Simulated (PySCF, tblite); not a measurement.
# CH₉B₃Cl₃N₃OTi, an adsorbate on a surface model (BN ring, B edge): infrared bands, NMR shifts, interaction energy and core binding energies, part 2 of 4

tblite 0.8.0 and PySCF 2.14.0. Atoms count from 0, parts from 1. Earlier steps stand in the parts before.

## 4. Nuclear shieldings: PBE0/pcSseg-1

The job: settings as JSON, then the geometry in Å.

```
{"job": {"kind": "nmr", "xc": "PBE0", "basis": "pcSseg-1"}, "charge": 0, "multiplicity": 1, "parts": [{"atoms": "0-15", "charge": 0, "multiplicity": 1}, {"atoms": "16-20", "charge": 0, "multiplicity": 1}]}
N      0.748327    -0.382181     0.105798
B      1.479124    -1.233755    -0.762126
N      0.752260    -1.848328    -1.813611
B     -0.637595    -1.677966    -2.021526
N     -1.324442    -0.833767    -1.110637
B     -0.657464    -0.168203    -0.049087
O     -1.279110     0.703157     0.798948
Ti    -0.772455     1.950854     1.792660
Cl    -2.229972     3.153734     2.814490
Cl     0.755830     3.260851     1.064355
Cl     0.237297     1.041191     3.457689
H      1.221332     0.081206     0.877197
H      2.625967    -1.415531    -0.615724
H      1.255812    -2.447759    -2.449682
H     -1.201444    -2.199534    -2.904865
H     -2.316906    -0.685722    -1.214005
C     -2.129734     3.210698    -0.908751
H     -2.137176     4.134045    -1.476296
H     -1.147790     2.743953    -1.003509
H     -2.887009     2.542308    -1.303602
H     -2.353961     3.438813     0.137192
```

Method: GIAO PBE0/pcSseg-1 NMR shielding, non-relativistic, gas phase.

The program printed:

```text
coarse grid: 89912 points
cycle   1  E = -2586.5906035556  dE =  1.588e+00  |g| = 1.221e+00  |ddm| = 4.375e+00
cycle   2  E = -2573.0490223800  dE =  1.354e+01  |g| = 9.164e+00  |ddm| = 3.728e+00
cycle   3  E = -2586.6840628222  dE = -1.364e+01  |g| = 1.107e+00  |ddm| = 3.220e+00
cycle   4  E = -2586.8859678755  dE = -2.019e-01  |g| = 2.797e-01  |ddm| = 6.714e-01
cycle   5  E = -2586.9005985312  dE = -1.463e-02  |g| = 8.979e-02  |ddm| = 2.170e-01
cycle   6  E = -2586.9016840458  dE = -1.086e-03  |g| = 5.470e-02  |ddm| = 1.035e-01
cycle   7  E = -2586.9023161112  dE = -6.321e-04  |g| = 1.710e-02  |ddm| = 4.790e-02
cycle   8  E = -2586.9023735715  dE = -5.746e-05  |g| = 1.764e-03  |ddm| = 1.162e-02
cycle   9  E = -2586.9023742218  dE = -6.503e-07  |g| = 7.422e-04  |ddm| = 1.846e-03
final grid: 185856 points
cycle  10  E = -2586.9024406015  dE =  3.455e-07  |g| = 1.747e-03  |ddm| = 2.976e-03
cycle  11  E = -2586.9024348035  dE =  5.798e-06  |g| = 5.605e-03  |ddm| = 4.854e-03
cycle  12  E = -2586.9024412112  dE = -6.408e-06  |g| = 3.513e-04  |ddm| = 3.753e-03
cycle  13  E = -2586.9024412379  dE = -2.665e-08  |g| = 6.399e-05  |ddm| = 2.989e-04
cycle  14  E = -2586.9024412387  dE = -8.140e-10  |g| = 1.756e-05  |ddm| = 5.052e-05
converged SCF energy = -2586.9024412387

GIAO shielding tensors (ppm)
atom      isotropic    diamagn.    paramagn.     s11        s22        s33       span
  0 N      127.947     328.380    -200.433     22.889    153.392    207.561    184.672
  1 B       72.540     196.916    -124.375     45.999     56.172    115.449     69.449
  2 N      124.344     323.213    -198.869    -18.255    152.673    238.615    256.870
  3 B       72.444     195.842    -123.399     45.684     56.459    115.188     69.503
  4 N      148.085     327.282    -179.197     57.120    159.379    227.757    170.637
  5 B       78.893     198.264    -119.371     50.700     85.989     99.990     49.290
  6 O     -171.946     409.015    -580.961   -455.815   -246.183    186.160    641.974
  7 Ti    -635.753    1604.905   -2240.658   -807.954   -628.779   -470.526    337.428
  8 Cl     181.809    1148.953    -967.144   -373.439     38.091    880.776   1254.215
  9 Cl     167.376    1150.471    -983.095   -359.082    -45.024    906.234   1265.316
 10 Cl     170.331    1149.879    -979.549   -410.096     27.297    893.790   1303.886
 11 H       26.029      34.830      -8.801     22.425     23.749     31.911      9.486
 12 H       26.950      30.390      -3.440     24.305     27.427     29.118      4.813
 13 H       25.863      28.234      -2.371     21.699     25.324     30.565      8.866
 14 H       26.992      28.686      -1.695     24.343     27.318     29.314      4.972
 15 H       27.023      32.476      -5.452     22.291     26.337     32.443     10.152
 16 C      183.968     252.695     -68.728    180.406    183.080    188.417      8.010
 17 H       31.096      27.765       3.331     27.662     28.008     37.617      9.955
 18 H       31.093      34.882      -3.789     25.861     29.666     37.752     11.891
 19 H       31.331      31.552      -0.221     27.475     29.666     36.850      9.375
 20 H       30.819      29.418       1.401     25.872     27.352     39.232     13.360

== part 1 alone, relaxed ==
coarse grid: 74840 points
cycle   1  E = -2546.1642183863  dE =  1.703e+00  |g| = 1.186e+00  |ddm| = 4.057e+00
cycle   2  E = -2532.8854130985  dE =  1.328e+01  |g| = 9.033e+00  |ddm| = 3.660e+00
cycle   3  E = -2546.2445076794  dE = -1.336e+01  |g| = 1.093e+00  |ddm| = 3.181e+00
cycle   4  E = -2546.4376800852  dE = -1.932e-01  |g| = 2.776e-01  |ddm| = 6.353e-01
cycle   5  E = -2546.4521313619  dE = -1.445e-02  |g| = 8.782e-02  |ddm| = 2.122e-01
cycle   6  E = -2546.4531801905  dE = -1.049e-03  |g| = 5.300e-02  |ddm| = 9.831e-02
cycle   7  E = -2546.4537713007  dE = -5.911e-04  |g| = 1.638e-02  |ddm| = 4.569e-02
cycle   8  E = -2546.4538235163  dE = -5.222e-05  |g| = 1.669e-03  |ddm| = 1.085e-02
cycle   9  E = -2546.4538240880  dE = -5.717e-07  |g| = 6.646e-04  |ddm| = 1.643e-03
final grid: 153160 points
cycle  10  E = -2546.4540102834  dE =  1.858e-07  |g| = 1.529e-03  |ddm| = 2.727e-03
cycle  11  E = -2546.4540059690  dE =  4.314e-06  |g| = 4.854e-03  |ddm| = 4.105e-03
cycle  12  E = -2546.4540107516  dE = -4.783e-06  |g| = 3.070e-04  |ddm| = 3.186e-03
cycle  13  E = -2546.4540107722  dE = -2.061e-08  |g| = 5.920e-05  |ddm| = 2.660e-04
cycle  14  E = -2546.4540107730  dE = -7.121e-10  |g| = 1.729e-05  |ddm| = 4.707e-05
converged SCF energy = -2546.4540107730

GIAO shielding tensors (ppm)
atom      isotropic    diamagn.    paramagn.     s11        s22        s33       span
  0 N      128.124     327.224    -199.099     24.899    154.967    204.507    179.608
  1 B       72.624     196.174    -123.550     46.018     56.309    115.545     69.527
  2 N      124.542     322.782    -198.240    -17.773    152.542    238.855    256.628
  3 B       72.410     195.127    -122.717     46.010     56.060    115.161     69.150
  4 N      148.655     325.923    -177.268     58.429    159.288    228.247    169.817
  5 B       78.649     196.282    -117.633     50.608     86.403     98.936     48.328
  6 O     -160.785     405.553    -566.338   -430.084   -255.883    203.611    633.695
  7 Ti    -633.997    1602.680   -2236.677   -790.059   -600.558   -511.374    278.685
  8 Cl     183.391    1148.316    -964.926   -385.728     20.309    915.591   1301.320
  9 Cl     219.071    1149.269    -930.199   -318.774     32.466    943.519   1262.294
 10 Cl     200.571    1149.421    -948.851   -348.121      1.509    948.323   1296.444
 11 H       26.287      33.773      -7.486     23.037     23.711     32.113      9.076
 12 H       26.976      29.853      -2.877     24.378     27.526     29.024      4.646
 13 H       25.866      28.103      -2.237     21.722     25.391     30.485      8.763
 14 H       26.983      28.371      -1.388     24.371     27.313     29.264      4.893
 15 H       26.937      31.066      -4.130     21.976     26.053     32.780     10.804

== part 2 alone, relaxed ==
coarse grid: 3568 points
cycle   1  E = -40.4269626128  dE = -1.670e-01  |g| = 2.741e-01  |ddm| = 1.568e+00
cycle   2  E = -40.4243553115  dE =  2.607e-03  |g| = 2.942e-01  |ddm| = 3.927e-01
cycle   3  E = -40.4467266123  dE = -2.237e-02  |g| = 1.345e-03  |ddm| = 1.959e-01
cycle   4  E = -40.4467271077  dE = -4.954e-07  |g| = 1.648e-04  |ddm| = 2.091e-03
final grid: 32696 points
cycle   5  E = -40.4526162468  dE = -8.013e-06  |g| = 4.756e-03  |ddm| = 9.450e-03
cycle   6  E = -40.4526153737  dE =  8.731e-07  |g| = 5.107e-03  |ddm| = 6.128e-03
cycle   7  E = -40.4526218448  dE = -6.471e-06  |g| = 1.795e-05  |ddm| = 3.214e-03
cycle   8  E = -40.4526218448  dE = -8.802e-11  |g| = 6.078e-06  |ddm| = 3.053e-05
converged SCF energy = -40.4526218448

GIAO shielding tensors (ppm)
atom      isotropic    diamagn.    paramagn.     s11        s22        s33       span
  0 C      192.432     250.194     -57.762    192.394    192.416    192.487      0.093
  1 H       31.479      30.390       1.089     28.265     28.267     37.906      9.641
  2 H       31.480      30.391       1.089     28.265     28.268     37.906      9.641
  3 H       31.483      30.396       1.087     28.269     28.271     37.909      9.641
  4 H       31.484      30.399       1.086     28.270     28.273     37.911      9.640
```

Run time: 2.8 min. Hardware: 1 thread of Intel Xeon 6975P-C, shared host; peak memory 1.6 GiB.

The references, computed at this level on geometries of the same kind, shield at (ppm): ¹H TMS 31.72, ¹³C TMS 186.9, ¹⁵N NH3 267.7, ¹⁷O H2O 336.1, ¹¹B BF3·OEt2 100.1, ³⁵Cl HCl 950. Their shielding less the atom's gives the shift. The references are single molecules in the gas phase, so shifts against H2O, NH3, PH3, H3PO4 or CFCl3 are not on the usual liquid scales and can be off by tens of ppm.

| atoms | environment | σ (ppm) | δ (ppm) |
| --- | --- | --- | --- |
| C16 | carbon bonded to 4 H | 184.0 | 3.0 |
| H13 | hydrogen on a nitrogen bonded to 2 B | 25.86 | 5.85 |
| H11 | hydrogen on a nitrogen bonded to 2 B | 26.03 | 5.69 |
| H12 | hydrogen on a boron bonded to 2 N | 26.95 | 4.77 |
| H14 | hydrogen on a boron bonded to 2 N | 26.99 | 4.73 |
| H15 | hydrogen on a nitrogen bonded to 2 B | 27.02 | 4.69 |
| H20 | hydrogen on a carbon | 30.82 | 0.90 |
| H18 | hydrogen on a carbon | 31.09 | 0.62 |
| H17 | hydrogen on a carbon | 31.10 | 0.62 |
| H19 | hydrogen on a carbon | 31.33 | 0.39 |
| N2 | nitrogen bonded to 2 B, H | 124.3 | 143.4 |
| N0 | nitrogen bonded to 2 B, H | 127.9 | 139.8 |
| N4 | nitrogen bonded to 2 B, H | 148.1 | 119.6 |
| B3 | boron bonded to 2 N, H | 72.4 | 27.6 |
| B1 | boron bonded to 2 N, H | 72.5 | 27.5 |
| B5 |  | 78.9 | 21.2 |
| O6 | oxygen bonded to B, Ti | -171.9 | 508.0 |
| Ti7 |  | -636 | – |
| Cl9 | chlorine bonded to Ti | 167 | 782 |
| Cl10 | chlorine bonded to Ti | 170 | 779 |
| Cl8 | chlorine bonded to Ti | 182 | 768 |

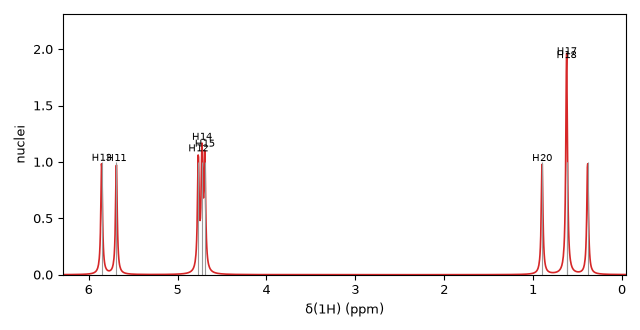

¹H lines at the computed shifts, without couplings. Lines are broadened to a width of 0.02 ppm (Lorentzian).

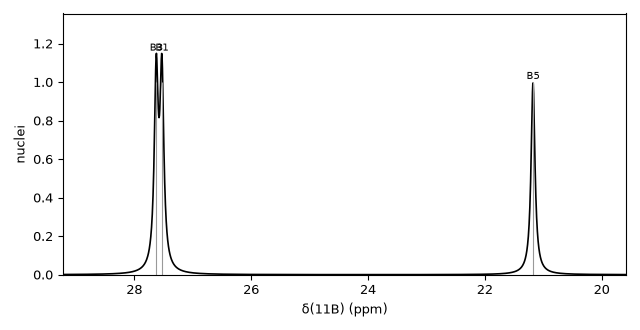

¹¹B lines at the computed shifts, without couplings. Lines are broadened to a width of 0.08 ppm (Lorentzian).

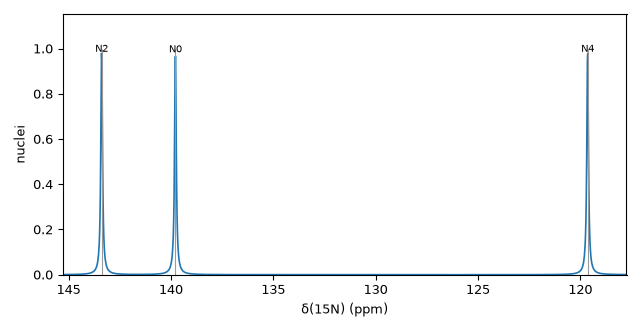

¹⁵N lines at the computed shifts, without couplings. Lines are broadened to a width of 0.09 ppm (Lorentzian).

The run also stored atomic charges by several schemes (e):

| atoms | Mulliken | IAO | Hirshfeld | ESP fit |
| --- | --- | --- | --- | --- |
| N0 | -0.56 | -0.48 | -0.23 | -0.67 |
| B1 | 0.33 | 0.19 | 0.17 | 0.50 |
| N2 | -0.53 | -0.46 | -0.22 | -0.71 |
| B3 | 0.34 | 0.19 | 0.17 | 0.54 |
| N4 | -0.53 | -0.47 | -0.22 | -0.73 |
| B5 | 0.63 | 0.44 | 0.25 | 0.67 |
| O6 | -0.64 | -0.47 | -0.26 | -0.23 |
| Ti7 | 0.96 | 1.16 | 0.49 | 0.30 |
| Cl8 | -0.27 | -0.32 | -0.13 | -0.13 |
| Cl9 | -0.26 | -0.32 | -0.12 | -0.14 |
| Cl10 | -0.25 | -0.30 | -0.13 | -0.14 |
| C16 | -0.45 | -0.58 | -0.17 | -0.62 |

ESP fit charges:

N0 -0.67; B1 0.50; N2 -0.71; B3 0.54; N4 -0.73; B5 0.67; O6 -0.23; Ti7 0.30; Cl8 -0.13; Cl9 -0.14; Cl10 -0.14; H11 0.30; H12 -0.13; H13 0.33; H14 -0.14; H15 0.33; C16 -0.62; H17 0.17; H18 0.18; H19 0.15; H20 0.18

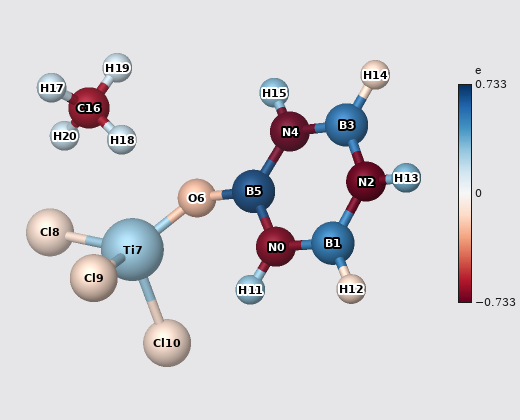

ESP fit charges, as colours on the atoms.

Mayer bond orders: N0–B1 1.15, B1–N2 1.17, N2–B3 1.17, B3–N4 1.14, N4–B5 1.17, B5–O6 0.95, O6–Ti7 0.99, Ti7–Cl8 1.16, Ti7–Cl9 1.20, Ti7–Cl10 1.22, B5–N0 1.13.

Ring of atoms N0, B1, N2, B3, N4, B5: NICS(0) -3.5, NICS(1) -3.2, NICS(1)zz -5.2 ppm (means of both faces).

Against the parts alone, each relaxed by itself:

| atom | σ alone (ppm) | σ in the cluster | shift on binding (ppm) |
| --- | --- | --- | --- |
| Cl9 | 219.07 | 167.38 | +51.69 |
| Cl10 | 200.57 | 170.33 | +30.24 |
| O6 | -160.79 | -171.95 | +11.16 |
| C16 | 192.43 | 183.97 | +8.46 |
| Ti7 | -634.00 | -635.75 | +1.76 |
| H20 | 31.48 | 30.82 | +0.67 |
| H18 | 31.48 | 31.09 | +0.39 |
| H17 | 31.48 | 31.10 | +0.38 |
| H11 | 26.29 | 26.03 | +0.26 |

## 5. Counterpoise and decomposition: PBE0-D3(BJ)/def2-SVP

Settings changed since step 4:

```diff
@@ -1,2 +1,2 @@
-{"job": {"kind": "nmr", "xc": "PBE0", "basis": "pcSseg-1"}, "charge": 0, "multiplicity": 1, "parts": [{"atoms": "0-15", "charge": 0, "multiplicity": 1}, {"atoms": "16-20", "charge": 0, "multiplicity": 1}]}
+{"job": {"kind": "inter", "xc": "PBE0", "basis": "def2-SVP", "disp": "d3bj", "pairs": false}, "charge": 0, "multiplicity": 1, "parts": [{"atoms": "0-15", "charge": 0, "multiplicity": 1}, {"atoms": "16-20", "charge": 0, "multiplicity": 1}]}
 N      0.748327    -0.382181     0.105798
```

With the program's defaults for keys left out, this is: PBE0-D3(BJ)/def2-SVP interaction energy, counterpoise and uncorrected, gas phase.

The program printed:

```text
part 1, own basis, geometry of the cluster
coarse grid: 74840 points
cycle   1  E = -2545.5842762567  dE =  1.618e+00  |g| = 1.088e+00  |ddm| = 4.773e+00
cycle   2  E = -2533.3579726641  dE =  1.223e+01  |g| = 7.614e+00  |ddm| = 4.275e+00
cycle   3  E = -2545.7045202371  dE = -1.235e+01  |g| = 9.247e-01  |ddm| = 3.677e+00
cycle   4  E = -2545.8503556199  dE = -1.458e-01  |g| = 2.861e-01  |ddm| = 7.048e-01
cycle   5  E = -2545.8692977651  dE = -1.894e-02  |g| = 8.082e-02  |ddm| = 2.510e-01
cycle   6  E = -2545.8700831786  dE = -7.854e-04  |g| = 5.420e-02  |ddm| = 1.105e-01
cycle   7  E = -2545.8708364827  dE = -7.533e-04  |g| = 1.673e-02  |ddm| = 5.564e-02
cycle   8  E = -2545.8708991542  dE = -6.267e-05  |g| = 1.942e-03  |ddm| = 1.339e-02
cycle   9  E = -2545.8708999476  dE = -7.934e-07  |g| = 6.647e-04  |ddm| = 2.257e-03
final grid: 153160 points
cycle  10  E = -2545.8708974965  dE =  3.356e-07  |g| = 1.444e-03  |ddm| = 2.287e-03
cycle  11  E = -2545.8708934101  dE =  4.086e-06  |g| = 4.320e-03  |ddm| = 4.394e-03
cycle  12  E = -2545.8708979602  dE = -4.550e-06  |g| = 3.943e-04  |ddm| = 3.459e-03
cycle  13  E = -2545.8708980007  dE = -4.049e-08  |g| = 8.562e-05  |ddm| = 4.193e-04
cycle  14  E = -2545.8708980023  dE = -1.624e-09  |g| = 1.205e-05  |ddm| = 7.335e-05
cycle  15  E = -2545.8708980023  dE = -4.229e-11  |g| = 5.702e-06  |ddm| = 1.559e-05
converged SCF energy = -2545.8708980023

part 2, own basis, geometry of the cluster
coarse grid: 3568 points
cycle   1  E = -40.4054130110  dE = -1.855e-01  |g| = 2.486e-01  |ddm| = 1.780e+00
cycle   2  E = -40.4037180988  dE =  1.695e-03  |g| = 2.650e-01  |ddm| = 4.374e-01
cycle   3  E = -40.4224845453  dE = -1.877e-02  |g| = 1.687e-03  |ddm| = 2.132e-01
cycle   4  E = -40.4224853071  dE = -7.618e-07  |g| = 2.447e-04  |ddm| = 2.672e-03
final grid: 32696 points
cycle   5  E = -40.4282273569  dE = -6.852e-06  |g| = 4.536e-03  |ddm| = 1.042e-02
cycle   6  E = -40.4282266693  dE =  6.876e-07  |g| = 4.812e-03  |ddm| = 7.247e-03
cycle   7  E = -40.4282326836  dE = -6.014e-06  |g| = 1.688e-05  |ddm| = 3.823e-03
cycle   8  E = -40.4282326837  dE = -6.989e-11  |g| = 5.473e-06  |ddm| = 2.439e-05
converged SCF energy = -40.4282326837

part 1, own basis, relaxed alone
coarse grid: 74840 points
cycle   1  E = -2545.5971549660  dE =  1.627e+00  |g| = 1.076e+00  |ddm| = 4.779e+00
cycle   2  E = -2533.9682545082  dE =  1.163e+01  |g| = 7.503e+00  |ddm| = 4.198e+00
cycle   3  E = -2545.7170534982  dE = -1.175e+01  |g| = 9.001e-01  |ddm| = 3.621e+00
cycle   4  E = -2545.8516144514  dE = -1.346e-01  |g| = 2.938e-01  |ddm| = 6.882e-01
cycle   5  E = -2545.8717665025  dE = -2.015e-02  |g| = 7.762e-02  |ddm| = 2.591e-01
cycle   6  E = -2545.8725944933  dE = -8.280e-04  |g| = 4.984e-02  |ddm| = 1.073e-01
cycle   7  E = -2545.8732282705  dE = -6.338e-04  |g| = 1.551e-02  |ddm| = 5.058e-02
cycle   8  E = -2545.8732811408  dE = -5.287e-05  |g| = 1.842e-03  |ddm| = 1.214e-02
cycle   9  E = -2545.8732818540  dE = -7.132e-07  |g| = 6.201e-04  |ddm| = 2.115e-03
final grid: 153160 points
cycle  10  E = -2545.8734023456  dE =  2.743e-07  |g| = 1.425e-03  |ddm| = 2.479e-03
cycle  11  E = -2545.8733984375  dE =  3.908e-06  |g| = 4.241e-03  |ddm| = 4.284e-03
cycle  12  E = -2545.8734027987  dE = -4.361e-06  |g| = 3.616e-04  |ddm| = 3.362e-03
cycle  13  E = -2545.8734028326  dE = -3.389e-08  |g| = 7.450e-05  |ddm| = 3.770e-04
cycle  14  E = -2545.8734028339  dE = -1.220e-09  |g| = 1.148e-05  |ddm| = 6.484e-05
cycle  15  E = -2545.8734028339  dE = -3.001e-11  |g| = 5.956e-06  |ddm| = 1.489e-05
converged SCF energy = -2545.8734028339

part 2, own basis, relaxed alone
coarse grid: 3568 points
cycle   1  E = -40.4043926866  dE = -1.736e-01  |g| = 2.541e-01  |ddm| = 1.789e+00
cycle   2  E = -40.4028899669  dE =  1.503e-03  |g| = 2.689e-01  |ddm| = 4.452e-01
cycle   3  E = -40.4221610763  dE = -1.927e-02  |g| = 1.668e-03  |ddm| = 2.166e-01
cycle   4  E = -40.4221618028  dE = -7.265e-07  |g| = 1.896e-04  |ddm| = 2.636e-03
final grid: 32696 points
cycle   5  E = -40.4279210013  dE = -6.883e-06  |g| = 4.635e-03  |ddm| = 1.022e-02
cycle   6  E = -40.4279203787  dE =  6.226e-07  |g| = 4.886e-03  |ddm| = 7.415e-03
cycle   7  E = -40.4279265545  dE = -6.176e-06  |g| = 1.292e-05  |ddm| = 3.879e-03
cycle   8  E = -40.4279265546  dE = -3.901e-11  |g| = 4.420e-06  |ddm| = 1.759e-05
converged SCF energy = -40.4279265546

cluster
final grid: 185856 points
cycle   1  E = -2586.2990419542  dE = -7.521e-03  |g| = 2.855e-02  |ddm| = 5.410e-01
cycle   2  E = -2586.2985217457  dE =  5.202e-04  |g| = 5.506e-02  |ddm| = 7.490e-02
cycle   3  E = -2586.2991907777  dE = -6.690e-04  |g| = 2.031e-02  |ddm| = 5.997e-02
cycle   4  E = -2586.2992974224  dE = -1.066e-04  |g| = 2.146e-03  |ddm| = 1.900e-02
cycle   5  E = -2586.2992985844  dE = -1.162e-06  |g| = 7.016e-04  |ddm| = 2.882e-03
cycle   6  E = -2586.2992987012  dE = -1.167e-07  |g| = 3.070e-04  |ddm| = 9.198e-04
cycle   7  E = -2586.2992987211  dE = -1.998e-08  |g| = 1.004e-04  |ddm| = 3.171e-04
cycle   8  E = -2586.2992987234  dE = -2.251e-09  |g| = 2.109e-05  |ddm| = 9.789e-05
cycle   9  E = -2586.2992987235  dE = -1.073e-10  |g| = 1.153e-05  |ddm| = 3.069e-05
converged SCF energy = -2586.2992987235

part 1 in the basis of the cluster
final grid: 185856 points
cycle   1  E = -2545.8738912965  dE = -2.993e-03  |g| = 7.600e-03  |ddm| = 3.783e-01
cycle   2  E = -2545.8738928817  dE = -1.585e-06  |g| = 9.437e-03  |ddm| = 2.801e-02
cycle   3  E = -2545.8739040162  dE = -1.113e-05  |g| = 6.933e-03  |ddm| = 1.414e-02
cycle   4  E = -2545.8739164443  dE = -1.243e-05  |g| = 1.536e-03  |ddm| = 6.940e-03
cycle   5  E = -2545.8739168422  dE = -3.980e-07  |g| = 8.631e-04  |ddm| = 1.696e-03
cycle   6  E = -2545.8739169930  dE = -1.508e-07  |g| = 1.033e-04  |ddm| = 6.699e-04
cycle   7  E = -2545.8739169956  dE = -2.610e-09  |g| = 2.525e-05  |ddm| = 1.342e-04
cycle   8  E = -2545.8739169958  dE = -1.628e-10  |g| = 7.166e-06  |ddm| = 3.131e-05
converged SCF energy = -2545.8739169958

part 2 in the basis of the cluster
final grid: 185856 points
cycle   1  E = -40.4286474597  dE = -4.074e-04  |g| = 2.250e-03  |ddm| = 1.153e-01
cycle   2  E = -40.4286505568  dE = -3.097e-06  |g| = 8.401e-04  |ddm| = 8.173e-03
cycle   3  E = -40.4286506952  dE = -1.384e-07  |g| = 5.128e-04  |ddm| = 1.138e-03
cycle   4  E = -40.4286507642  dE = -6.902e-08  |g| = 7.788e-05  |ddm| = 5.119e-04
cycle   5  E = -40.4286507659  dE = -1.652e-09  |g| = 1.582e-06  |ddm| = 7.005e-05
cycle   6  E = -40.4286507659  dE = -1.151e-12  |g| = 1.105e-07  |ddm| = 3.495e-06
converged SCF energy = -40.4286507659

Interaction energy (kcal/mol)
  counterpoise       -0.834
  uncorrected        -2.986
  dispersion part    -2.886
  deformation         1.382
  binding             0.548

Decomposition of the uncorrected value (kcal/mol)
  electrostatic      -3.635
  Pauli               8.414
  orbital            -4.881
  dispersion         -2.886

Charge of each part in the cluster: -0.014 0.014
```

Wall time 2 min (1 thread of Intel Xeon 6975P-C, shared host); peak memory 1.1 GiB.

Contacts at this geometry (a selection, picked against the atoms' radii; other short pairs can be missing):

| atoms | distance (Å) | kind (by distance and angle) | angle (°) |
| --- | --- | --- | --- |
| H20···Cl8 | 2.69 | weak hydrogen bond | 157 |
| Ti7···H20 | 2.73 | inside the van der Waals sum | – |

The decomposition goes in steps from the parts' own densities: electrostatics between them unchanged, then the rise on making their orbitals orthogonal (called Pauli here; it holds the exchange-correlation between the parts too, so it can be small or negative at long range), then orbital relaxation, then the dispersion term. Charges of the parts share the cluster's density out in proportion to the parts' own densities.

The SCF energies in the log hold no dispersion term; the tabulated energies do.

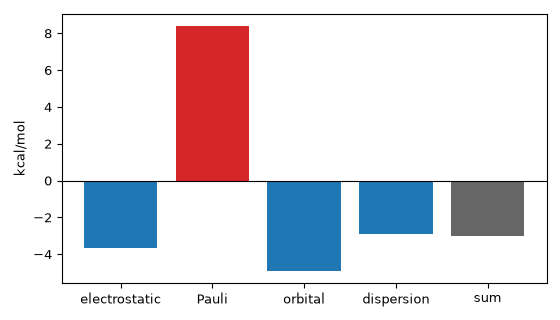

The terms of the uncorrected interaction energy.

The parts:

| part | SMILES | deformation (kcal/mol) | HOMO alone (eV) | charge in the cluster (e) |
| --- | --- | --- | --- | --- |
| 1 | [Cl][Ti]([Cl])([Cl])[O]B1NBNBN1 | 1.57 | -8.27 | -0.014 |
| 2 | C | -0.19 | -10.95 | 0.014 |

A deformation below zero shows that the part was relaxed at another level.

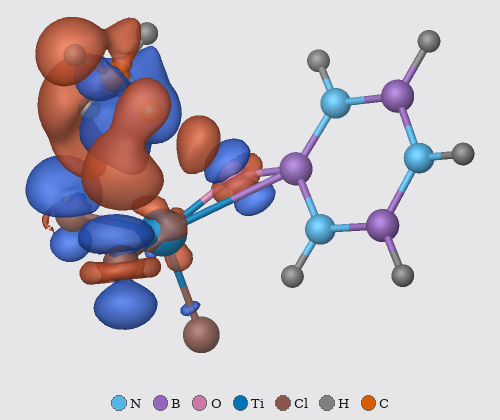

Density of the cluster less that of its parts, at ±0.002 e/Å³ (gain blue, loss red).

(Continued in part 3 of 4.)
